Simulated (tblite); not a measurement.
Geometry relaxation of C5H16B2Si (part 1 of 4)

C5H16B2Si, computed with GFN2-xTB geometry optimisation, gas phase (tblite 0.8.0).

It belongs to a series of runs on one base structure; here: H on B replaced by C2H5.

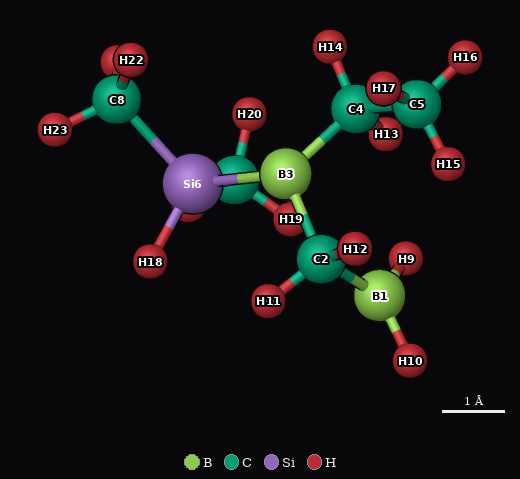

Figure 1. The starting structure (ball-and-stick view, seen at a tilt; atoms are numbered from 1 in the order of the input).

### Summary

```csv
quantity,value
outcome,converged
total energy,−626.0876 eV
hardware,"1 CPU thread, shared host"
wall time,1.3 s
peak memory,0.18 GiB
```

### The input
```
{"job": {"kind": "relax", "xc": "GFN2-xTB", "basis": "xTB"}, "charge": 0, "multiplicity": 1}
B     -1.712100     1.820700    -0.222900
C     -1.421000     0.912500     1.008500
B     -0.346900    -0.195200     0.558800
C     -0.810500    -1.073100    -0.698200
C     -2.232500    -1.546000    -0.452200
Si     1.501500     0.383000     0.602900
C      1.937600     0.911300    -1.145600
C      2.664200    -0.960900     1.152400
H     -1.409300     1.559900    -1.338000
H     -2.459500     2.735700    -0.071000
H     -0.934500     1.535600     1.780600
H     -2.352500     0.424900     1.347800
H     -0.796500    -0.391100    -1.559400
H     -0.160900    -1.960500    -0.845600
H     -2.953000    -0.700500    -0.355400
H     -2.593600    -2.214800    -1.261300
H     -2.257300    -2.098800     0.510400
H      1.629200     1.494800     1.559200
H      1.049200     1.486800    -1.492000
H      2.083400    -0.035900    -1.716800
H      2.834900     1.540100    -1.105800
H      2.132300    -1.866700     1.501000
H      3.299500    -0.523100     1.973700
H      3.296800    -1.218700     0.276600
```

The first line tells a small driver script what to run in tblite; the rest is the geometry in Å.

Command:
```bash
OMP_NUM_THREADS=1 python <driver script> task.json out
```

### The program's output
```
step      E/eV     max force
  0    -624.97219    1.728
  1    -625.24942    1.202
  2    -625.44183    0.728
  3    -625.51617    0.764
  4    -625.58724    0.389
  5    -625.61591    0.424
  6    -625.66717    0.513
  7    -625.70174    0.422
  8    -625.72905    0.322
  9    -625.74715    0.329
 10    -625.76342    0.302
 11    -625.77865    0.294
 12    -625.79384    0.274
 13    -625.80845    0.255
 14    -625.82183    0.262
 15    -625.83324    0.243
 16    -625.84362    0.224
 17    -625.85363    0.213
 18    -625.86293    0.240
 19    -625.87078    0.196
 20    -625.87679    0.185
 21    -625.88142    0.181
 22    -625.88521    0.127
 23    -625.88837    0.112
 24    -625.89125    0.117
 25    -625.89429    0.137
 26    -625.89763    0.125
 27    -625.90105    0.132
 28    -625.90435    0.133
 29    -625.90769    0.135
 30    -625.91129    0.168
 31    -625.91473    0.133
 32    -625.91738    0.131
 33    -625.91945    0.145
 34    -625.92172    0.156
 35    -625.92496    0.185
 36    -625.92919    0.159
 37    -625.93342    0.145
 38    -625.93683    0.119
 39    -625.93969    0.153
 40    -625.94263    0.152
 41    -625.94565    0.124
 42    -625.94802    0.088
 43    -625.94961    0.079
 44    -625.95091    0.101
 45    -625.95257    0.124
 46    -625.95448    0.110
 47    -625.95643    0.076
 48    -625.95724    0.075
 49    -625.95889    0.100
 50    -625.96039    0.113
 51    -625.96211    0.081
 52    -625.96363    0.095
 53    -625.96547    0.093
 54    -625.96787    0.120
 55    -625.97049    0.124
 56    -625.97250    0.092
 57    -625.97379    0.077
 58    -625.97475    0.083
 59    -625.97567    0.119
 60    -625.97678    0.108
 61    -625.97799    0.071
 62    -625.97877    0.055
 63    -625.97934    0.049
 64    -625.97997    0.045
 65    -625.98056    0.050
 66    -625.98127    0.060
 67    -625.98214    0.063
 68    -625.98309    0.074
 69    -625.98395    0.074
 70    -625.98483    0.080
 71    -625.98598    0.112
 72    -625.98752    0.110
 73    -625.98937    0.090
 74    -625.99141    0.104
 75    -625.99362    0.149
 76    -625.98792    0.389
 77    -625.99762    0.150
 78    -626.00014    0.120
 79    -626.00499    0.405
 80    -626.00966    0.111
 81    -626.01235    0.120
 82    -626.01260    0.486
 83    -626.01873    0.142
 84    -626.02140    0.121
 85    -626.02648    0.335
 86    -626.02937    0.077
 87    -626.03046    0.078
 88    -626.03276    0.239
 89    -626.03476    0.118
 90    -626.03627    0.060
 91    -626.03806    0.098
 92    -626.03998    0.123
 93    -626.04263    0.135
 94    -626.04645    0.137
 95    -626.04944    0.174
 96    -626.05286    0.140
 97    -626.05516    0.238
 98    -626.05873    0.135
 99    -626.06391    0.094
100    -626.06675    0.083
101    -626.06926    0.098
102    -626.07107    0.097
103    -626.07309    0.075
104    -626.07457    0.105
105    -626.07384    0.197
106    -626.07573    0.052
107    -626.07606    0.045
108    -626.07632    0.034
109    -626.07671    0.025
110    -626.07687    0.027
111    -626.07715    0.030
112    -626.07736    0.029
113    -626.07761    0.030
114    -626.07780    0.036
115    -626.07799    0.032
116    -626.07818    0.027
117    -626.07840    0.031
118    -626.07867    0.040
119    -626.07899    0.041
120    -626.07936    0.046
121    -626.07976    0.044
122    -626.08018    0.044
123    -626.08065    0.048
124    -626.08123    0.060
125    -626.08186    0.058
126    -626.08240    0.048
127    -626.08279    0.045
128    -626.08309    0.037
129    -626.08339    0.045
130    -626.08370    0.040
131    -626.08397    0.022
132    -626.08408    0.024
133    -626.08417    0.020
134    -626.08425    0.016
135    -626.08434    0.017
136    -626.08442    0.017
137    -626.08450    0.018
138    -626.08459    0.021
139    -626.08471    0.025
140    -626.08489    0.027
141    -626.08514    0.035
142    -626.08543    0.038
143    -626.08571    0.041
144    -626.08596    0.036
145    -626.08620    0.037
146    -626.08644    0.027
147    -626.08665    0.024
148    -626.08679    0.023
149    -626.08698    0.028
150    -626.08713    0.022
151    -626.08723    0.017
152    -626.08728    0.015
153    -626.08733    0.015
154    -626.08738    0.014
155    -626.08743    0.014
156    -626.08746    0.012
157    -626.08749    0.013
158    -626.08752    0.012
159    -626.08755    0.012
160    -626.08758    0.012
161    -626.08761    0.008
```

### Trajectory as extended XYZ (Å, eV, eV/Å), 34 of the 162 frames kept, from step=0 to step=161
```
24
Properties=species:S:1:pos:R:3:forces:R:3 step=0 energy=-624.97219
B    -1.7121    1.8207   -0.2229   -1.0290   0.5560  -0.3880
C    -1.4210    0.9125    1.0085    1.2160  -1.1710   0.1900
B    -0.3469   -0.1952    0.5588   -0.5470   1.1190  -1.1980
C    -0.8105   -1.0731   -0.6982    0.0910  -0.3190   1.0360
C    -2.2325   -1.5460   -0.4522   -1.0490  -0.5370   0.0030
Si    1.5015    0.3830    0.6029   -0.9700   0.0060   0.9060
C     1.9376    0.9113   -1.1456   -0.3290   0.0100  -0.1400
C     2.6642   -0.9609    1.1524    1.2970  -0.4110   0.4430
H    -1.4093    1.5599   -1.3380    0.0340   0.2620   0.4000
H    -2.4595    2.7357   -0.0710    0.3720  -0.1460  -0.0500
H    -0.9345    1.5356    1.7806   -0.9080  -0.1740   0.0750
H    -2.3525    0.4249    1.3478    0.3900   0.7640   0.2220
H    -0.7965   -0.3911   -1.5594    0.2610  -0.6560   0.0930
H    -0.1609   -1.9605   -0.8456   -0.3300   0.5440  -0.3470
H    -2.9530   -0.7005   -0.3554    0.5900  -0.6320  -0.2870
H    -2.5936   -2.2148   -1.2613    0.1250   0.3360   0.4980
H    -2.2573   -2.0988    0.5104   -0.1400   0.1360  -0.6500
H     1.6292    1.4948    1.5592    0.2550   0.3580   0.0400
H     1.0492    1.4868   -1.4920    1.0450  -0.4200  -0.2620
H     2.0834   -0.0359   -1.7168   -0.0340   1.1810   0.0400
H     2.8349    1.5401   -1.1058   -0.3570  -0.2930  -0.5680
H     2.1323   -1.8667    1.5010    0.6200   0.5920  -0.1080
H     3.2995   -0.5231    1.9737   -0.4520  -0.9920  -0.8810
H     3.2968   -1.2187    0.2766   -0.1500  -0.1110   0.9350
24
Properties=species:S:1:pos:R:3:forces:R:3 step=5 energy=-625.61591
B    -1.7806    1.8193   -0.2196   -0.1210   0.3600  -0.0850
C    -1.3937    0.9042    0.9948   -0.1230   0.0950   0.0640
B    -0.3618   -0.1152    0.4520   -0.0730   0.0490   0.2350
C    -0.8401   -1.1041   -0.6555    0.1370  -0.0590  -0.0620
C    -2.2634   -1.5815   -0.4529   -0.1890  -0.1480  -0.0170
Si    1.4755    0.3829    0.6690    0.1770   0.2260  -0.1020
C     1.9272    0.9128   -1.0998    0.0900   0.1520  -0.3860
C     2.6962   -0.9647    1.1577    0.3220  -0.1710   0.1910
H    -1.4097    1.5962   -1.3066   -0.0690   0.1020  -0.0040
H    -2.4527    2.7587   -0.0611   -0.1020   0.1160   0.0840
H    -1.0202    1.5249    1.8074   -0.0140   0.1380   0.1080
H    -2.3242    0.4947    1.3750   -0.2280  -0.0910   0.0490
H    -0.7768   -0.4791   -1.5445   -0.1170  -0.0330  -0.3310
H    -0.1794   -1.9370   -0.8702    0.0960  -0.3090   0.1270
H    -2.9344   -0.7303   -0.3865   -0.1000  -0.0510  -0.0660
H    -2.6035   -2.2242   -1.2570   -0.0520  -0.1390  -0.0730
H    -2.2980   -2.1252    0.4867   -0.2330  -0.1630   0.0020
H     1.6655    1.5431    1.5685    0.1510   0.1000   0.0300
H     1.1155    1.4783   -1.5454   -0.0100   0.1100   0.0140
H     2.0859    0.0486   -1.7381    0.0180  -0.0810   0.0350
H     2.8175    1.5222   -1.1639    0.1640   0.0990   0.0480
H     2.1869   -1.8513    1.5110    0.0200  -0.1330   0.0600
H     3.3266   -0.6036    1.9592    0.1780  -0.1250   0.0640
H     3.3300   -1.2499    0.3273    0.0790  -0.0440   0.0140
24
Properties=species:S:1:pos:R:3:forces:R:3 step=10 energy=-625.76342
B    -1.8259    1.8909   -0.2079    0.0570  -0.0660   0.1780
C    -1.4326    0.9383    1.0042   -0.0250   0.0910  -0.1550
B    -0.3729   -0.0774    0.4474    0.0590  -0.0680  -0.0880
C    -0.8472   -1.1328   -0.6549   -0.1010   0.0340   0.0670
C    -2.2889   -1.6277   -0.4667    0.0890   0.0340  -0.0250
Si    1.5240    0.4090    0.6611   -0.0450  -0.0970  -0.0220
C     1.9579    0.9486   -1.1380    0.0520  -0.0520   0.2190
C     2.7516   -0.9861    1.1890   -0.1750   0.1680  -0.1020
H    -1.4410    1.6579   -1.2929   -0.1350   0.1620   0.0820
H    -2.4995    2.8300   -0.0294   -0.0170   0.0030   0.0350
H    -1.0742    1.5571    1.8345    0.0020  -0.0180  -0.0900
H    -2.3642    0.5092    1.3865    0.0330  -0.0270  -0.1360
H    -0.8050   -0.5669   -1.6001   -0.0200  -0.1470   0.1630
H    -0.1808   -1.9886   -0.8227   -0.0840   0.1130   0.2350
H    -2.9573   -0.7736   -0.4237   -0.1070   0.0040  -0.0410
H    -2.6210   -2.2718   -1.2759    0.0790  -0.0580  -0.1030
H    -2.3870   -2.1821    0.4638    0.0380  -0.0280   0.0210
H     1.7387    1.5875    1.5708    0.0890  -0.2160  -0.1920
H     1.1422    1.5199   -1.5743    0.1000   0.0330   0.0530
H     2.0977    0.0616   -1.7498    0.0540   0.0520  -0.0470
H     2.8612    1.5470   -1.1892    0.0120  -0.0050  -0.0550
H     2.2266   -1.8735    1.5310   -0.0240   0.0310   0.0000
H     3.4093   -0.6740    1.9898    0.0280   0.0720   0.0560
H     3.3766   -1.2828    0.3550    0.0440  -0.0160  -0.0520
24
Properties=species:S:1:pos:R:3:forces:R:3 step=15 energy=-625.83324
B    -1.8498    1.9448   -0.1707   -0.1190   0.0620  -0.1650
C    -1.4432    0.9577    0.9818    0.0700  -0.0330   0.0880
B    -0.3810   -0.0615    0.4342   -0.0830   0.0850  -0.0260
C    -0.8761   -1.1437   -0.6190    0.0080  -0.0780   0.0300
C    -2.3124   -1.6542   -0.4782   -0.0600  -0.0380   0.0310
Si    1.5315    0.3856    0.6376    0.0040  -0.0670  -0.0390
C     1.9978    0.9580   -1.1297    0.0170   0.0040  -0.1610
C     2.7684   -0.9771    1.1905    0.0540  -0.1530  -0.0090
H    -1.5069    1.7534   -1.2671    0.0430   0.0280  -0.1850
H    -2.5342    2.8717    0.0146   -0.0440   0.0600   0.1930
H    -1.0982    1.5691    1.8184    0.0180  -0.0450   0.1020
H    -2.3740    0.5020    1.3346    0.0450   0.0070  -0.0400
H    -0.8240   -0.6508   -1.5956    0.1440   0.0680   0.0080
H    -0.2013   -1.9981   -0.6995    0.0130  -0.0880   0.0410
H    -3.0055   -0.8140   -0.4630   -0.0180  -0.0980  -0.0240
H    -2.5880   -2.3074   -1.3092    0.0610   0.0580   0.0880
H    -2.4249   -2.2176    0.4469   -0.0450   0.0120  -0.0130
H     1.8159    1.5421    1.5108    0.0170   0.1280   0.1190
H     1.1945    1.5527   -1.5565   -0.0300  -0.0010   0.0180
H     2.1254    0.0872   -1.7661    0.0310   0.0060  -0.0790
H     2.8989    1.5569   -1.2064    0.0830  -0.0610   0.1450
H     2.2394   -1.8614    1.5362   -0.0180  -0.0180   0.0080
H     3.4365   -0.6820    1.9987   -0.1660   0.1330  -0.1170
H     3.3996   -1.2937    0.3642   -0.0250   0.0310  -0.0130
24
Properties=species:S:1:pos:R:3:forces:R:3 step=20 energy=-625.87679
B    -1.8885    1.9870   -0.1760    0.0840   0.0440   0.0900
C    -1.4413    0.9835    0.9654   -0.0370   0.0320  -0.0790
B    -0.3906   -0.0378    0.4157    0.0740  -0.0010   0.0880
C    -0.8884   -1.1625   -0.5854    0.0750   0.0240   0.0150
C    -2.3273   -1.6749   -0.4771    0.0320  -0.0010  -0.0120
Si    1.5356    0.3689    0.6126   -0.0110   0.1430  -0.0130
C     2.0288    0.9573   -1.1463   -0.0040  -0.0210   0.0170
C     2.7661   -0.9937    1.1744   -0.0770   0.0570  -0.0350
H    -1.5507    1.8335   -1.2925   -0.1220   0.0510   0.1290
H    -2.5639    2.9065    0.1006    0.0430  -0.0670  -0.0370
H    -1.1081    1.5598    1.8340   -0.0360  -0.0120  -0.0670
H    -2.3687    0.4993    1.2860   -0.0330   0.0360   0.0020
H    -0.7871   -0.6944   -1.5735    0.0710  -0.0470   0.0120
H    -0.2179   -2.0256   -0.6035   -0.0070  -0.0360  -0.0270
H    -3.0480   -0.8612   -0.4941    0.0380   0.0500   0.0110
H    -2.5527   -2.3281   -1.3165   -0.0390  -0.1010  -0.0100
H    -2.4629   -2.2405    0.4419   -0.0220   0.0030   0.0270
H     1.8648    1.5288    1.4928   -0.0840  -0.0450  -0.0180
H     1.2275    1.5757   -1.5436    0.0920   0.0170  -0.0680
H     2.1555    0.1080   -1.8119   -0.0040   0.0320  -0.0370
H     2.9449    1.5399   -1.1726   -0.0250  -0.0420   0.0400
H     2.2423   -1.8701    1.5432    0.0490  -0.0490  -0.0290
H     3.4063   -0.6392    1.9760   -0.0210  -0.0040  -0.0130
H     3.4126   -1.3004    0.3581   -0.0340  -0.0620   0.0140
24
Properties=species:S:1:pos:R:3:forces:R:3 step=24 energy=-625.89125
B    -1.8923    2.0170   -0.1596   -0.0310  -0.0060   0.0170
C    -1.4452    0.9936    0.9512    0.0110  -0.0520   0.0680
B    -0.3873   -0.0296    0.4190   -0.0820  -0.0710  -0.0440
C    -0.8834   -1.1722   -0.5658   -0.0270  -0.0870  -0.0170
C    -2.3275   -1.6868   -0.4802   -0.0080  -0.0070   0.0130
Si    1.5354    0.3793    0.5988   -0.0330  -0.1060  -0.0020
C     2.0434    0.9563   -1.1546    0.0090   0.0320  -0.0200
C     2.7549   -0.9931    1.1630    0.0310  -0.0320   0.0120
H    -1.5946    1.8814   -1.2823   -0.0050   0.0030  -0.0300
H    -2.5742    2.9190    0.1345   -0.0150   0.0700   0.0340
H    -1.1228    1.5571    1.8290    0.0170   0.0370   0.0260
H    -2.3750    0.5079    1.2635   -0.0400   0.0120  -0.0220
H    -0.7560   -0.7287   -1.5619    0.0300  -0.0030   0.0090
H    -0.2264   -2.0449   -0.5632    0.0660  -0.0270   0.0220
H    -3.0539   -0.8773   -0.5089    0.0740   0.0510  -0.0350
H    -2.5438   -2.3546   -1.3150    0.0250   0.0190   0.0370
H    -2.4864   -2.2482    0.4392    0.0470   0.0300   0.0260
H     1.8721    1.5228    1.4853   -0.0560   0.0560   0.0230
H     1.2617    1.5940   -1.5560    0.0320   0.0560  -0.0680
H     2.1685    0.1225   -1.8391    0.0020  -0.0170   0.0220
H     2.9657    1.5260   -1.1515    0.0480  -0.0040  -0.0140
H     2.2540   -1.8804    1.5395   -0.0680   0.0330  -0.0130
H     3.3909   -0.6260    1.9626    0.0040  -0.0150   0.0030
H     3.4104   -1.3153    0.3599   -0.0310   0.0270  -0.0470
```

Hardware used: one thread of Arm Neoverse V2. The machine was shared with other jobs.
